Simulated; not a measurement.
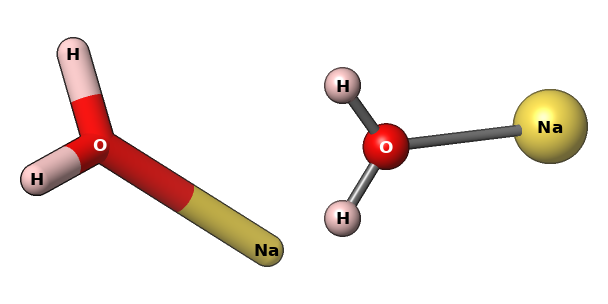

Two views of one molecule.

Charge +1, singlet. The geometry was computed by an optimisation with PBE0-D4/def2-TZVP. No frequency run is at hand to confirm it as a minimum.

Give the formula.

H₂NaO⁺, 4 atoms: 2 hydrogen, 1 sodium and 1 oxygen.

Write the SMILES.

[OH2+][Na]

Time and hardware: the PBE0-D4/def2-TZVP relaxation behind this (4 atoms in its input) needed 4.9 s of wall time on 2 threads of Arm Neoverse V2. The host was shared, and the program was a development build.
